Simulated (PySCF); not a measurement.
# C4H6SSi: NMR shielding calculation

The run: NMR shielding calculation of C4H6SSi. Method and program: GIAO PBE0/pcSseg-1 NMR shielding, non-relativistic, gas phase (PySCF 2.14.0).

The geometry comes from this level: GFN2-xTB. Figures and captions count atoms from 1; the log counts them from 0 in places.

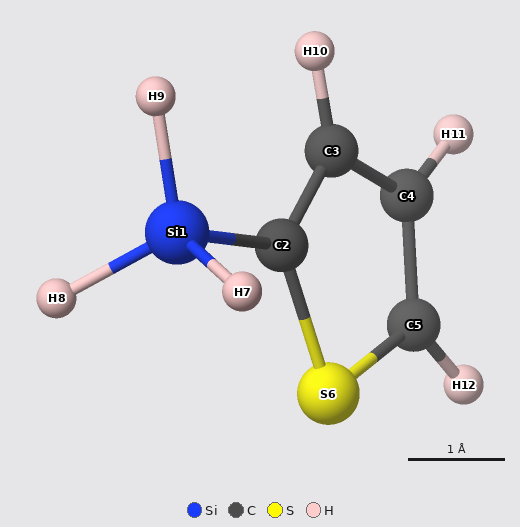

Fig. 1: The structure as given in the input (ball-and-stick view, seen at a tilt; atoms are numbered from 1 in the order of the input).

### Input file
```
{"job": {"kind": "nmr", "xc": "PBE0", "basis": "pcSseg-1"}, "charge": 0, "multiplicity": 1}
Si     2.228196    -0.006321    -0.254954
C      0.357148    -0.054668    -0.159630
C     -0.467893     0.361673     0.844168
C     -1.839706     0.172081     0.574530
C     -2.052270    -0.390594    -0.642258
S     -0.580587    -0.696588    -1.473087
H      2.628183     0.809859    -1.403252
H      2.733490    -1.371811    -0.411682
H      2.704273     0.584724     0.995762
H     -0.097547     0.794482     1.756946
H     -2.628198     0.443323     1.253950
H     -2.983890    -0.646846    -1.106520
```

The first line tells a small driver script what to run in PySCF; the rest is the geometry in Å.

Launch command:
```bash
OMP_NUM_THREADS=1 python <driver script> task.json out
```

### Output
```
coarse grid: 11312 points
cycle   1  E = -843.1385103473  dE =  8.920e-01  |g| = 3.232e-01  |ddm| = 3.431e+00
cycle   2  E = -843.1121927264  dE =  2.632e-02  |g| = 4.425e-01  |ddm| = 7.935e-01
cycle   3  E = -843.1649399926  dE = -5.275e-02  |g| = 7.359e-02  |ddm| = 5.536e-01
cycle   4  E = -843.1663820877  dE = -1.442e-03  |g| = 2.958e-02  |ddm| = 1.232e-01
cycle   5  E = -843.1665999189  dE = -2.178e-04  |g| = 8.368e-03  |ddm| = 3.420e-02
cycle   6  E = -843.1666164639  dE = -1.655e-05  |g| = 2.935e-03  |ddm| = 1.151e-02
cycle   7  E = -843.1666183496  dE = -1.886e-06  |g| = 9.761e-04  |ddm| = 3.418e-03
final grid: 100736 points
cycle   8  E = -843.2044602420  dE = -1.242e-05  |g| = 8.142e-03  |ddm| = 2.715e-02
cycle   9  E = -843.2044343478  dE =  2.589e-05  |g| = 1.257e-02  |ddm| = 2.093e-02
cycle  10  E = -843.2044769781  dE = -4.263e-05  |g| = 1.247e-03  |ddm| = 1.453e-02
cycle  11  E = -843.2044773952  dE = -4.171e-07  |g| = 3.564e-04  |ddm| = 1.588e-03
cycle  12  E = -843.2044774277  dE = -3.250e-08  |g| = 6.192e-05  |ddm| = 3.955e-04
cycle  13  E = -843.2044774283  dE = -5.411e-10  |g| = 4.683e-05  |ddm| = 1.220e-04
cycle  14  E = -843.2044774289  dE = -5.884e-10  |g| = 6.844e-06  |ddm| = 4.624e-05
```

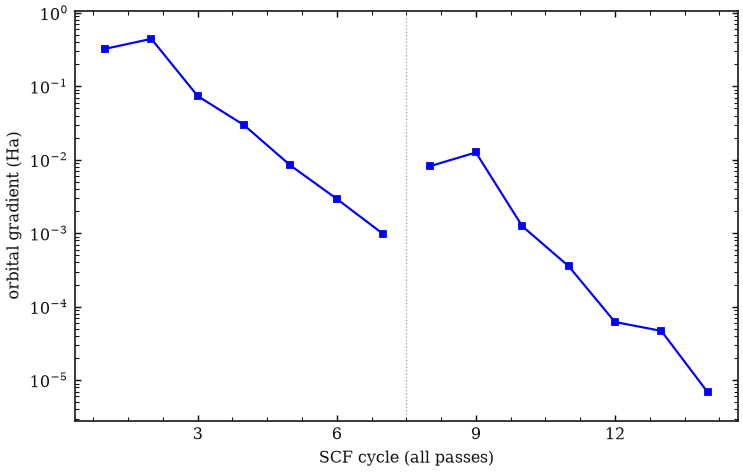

Fig. 2: Convergence of the self-consistent field: orbital gradient against the SCF cycle. The dotted line marks the change from a coarse to the final integration grid. The first 7 cycles use a coarse grid, the final grid takes over at cycle 8, and the field converges after 14 cycles in all.

```
converged SCF energy = -843.2044774289

GIAO shielding tensors (ppm)
atom      isotropic    diamagn.    paramagn.     s11        s22        s33       span
  0 Si     427.848     879.916    -452.068    402.279    417.863    463.401     61.122
  1 C       49.336     262.631    -213.296    -30.024     24.347    153.684    183.708
  2 C       44.891     250.807    -205.917    -43.535     36.893    141.313    184.848
  3 C       55.545     253.642    -198.097    -26.220     42.232    150.623    176.843
  4 C       43.707     261.441    -217.735    -49.661     38.338    142.443    192.104
  5 S      238.203    1057.342    -819.139     72.153    262.033    380.421    308.268
  6 H       27.020      28.248      -1.228     23.192     25.537     32.331      9.139
  7 H       27.021      28.251      -1.229     23.193     25.539     32.332      9.139
  8 H       27.109      28.784      -1.675     23.119     26.123     32.086      8.967
  9 H       24.256      32.193      -7.938     20.913     24.070     27.785      6.872
 10 H       24.455      30.598      -6.143     21.402     24.701     27.263      5.861
 11 H       24.078      30.827      -6.748     21.433     23.725     27.077      5.643
```

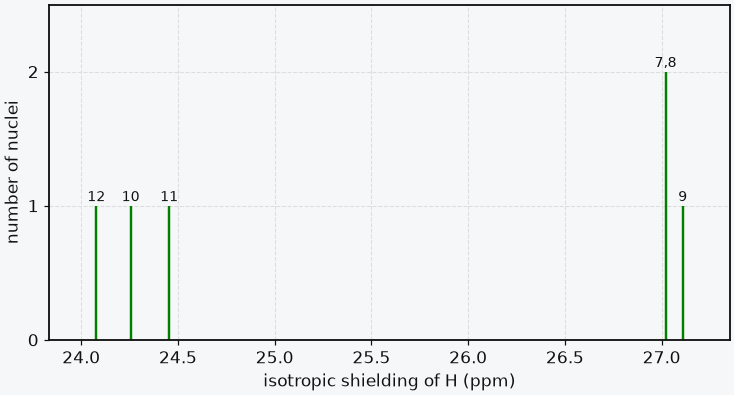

Fig. 3: Isotropic shieldings of the hydrogen nuclei in this fixed geometry, labelled by atom number; shielding grows to the right, so chemical shift grows to the left. The least shielded is H12 (24.1 ppm), the most shielded H9 (27.1 ppm).

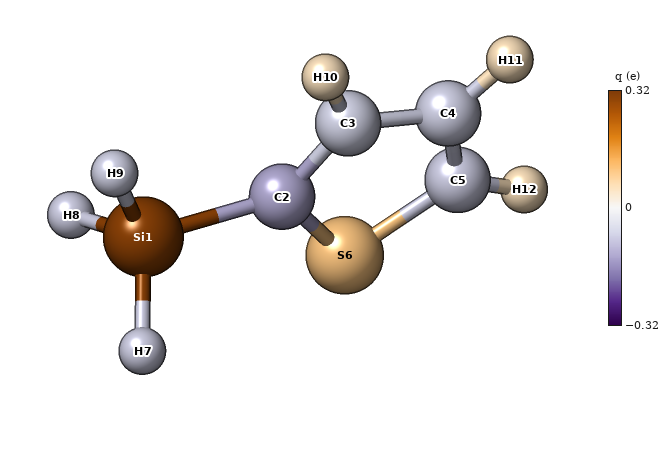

Fig. 4: Hirshfeld charges, as the colour of each atom (ball-and-stick view, seen at a tilt; atoms are numbered from 1 in the order of the input). By element: Si +0.30, C −0.13 to −0.07, S +0.10 and H −0.08 to +0.06 e.

### Summary

```json
{"quantity": "outcome", "value": "converged"}
{"quantity": "total energy", "value": "−843.204477 hartree"}
{"quantity": "HOMO", "value": "−7.01 eV"}
{"quantity": "LUMO", "value": "−0.77 eV"}
{"quantity": "dipole moment", "value": "0.78 D"}
{"quantity": "isotropic shielding, Si", "value": "427.8 ppm"}
{"quantity": "isotropic shielding, C", "value": "43.7 to 55.5 ppm"}
{"quantity": "isotropic shielding, S", "value": "238.2 ppm"}
{"quantity": "isotropic shielding, H", "value": "24.1 to 27.1 ppm"}
{"quantity": "hardware", "value": "1 CPU thread, shared host"}
{"quantity": "wall time", "value": "16 s"}
{"quantity": "peak memory", "value": "0.7 GiB"}
```

Hardware used: one thread of Arm Neoverse V1. The machine was shared with other jobs.
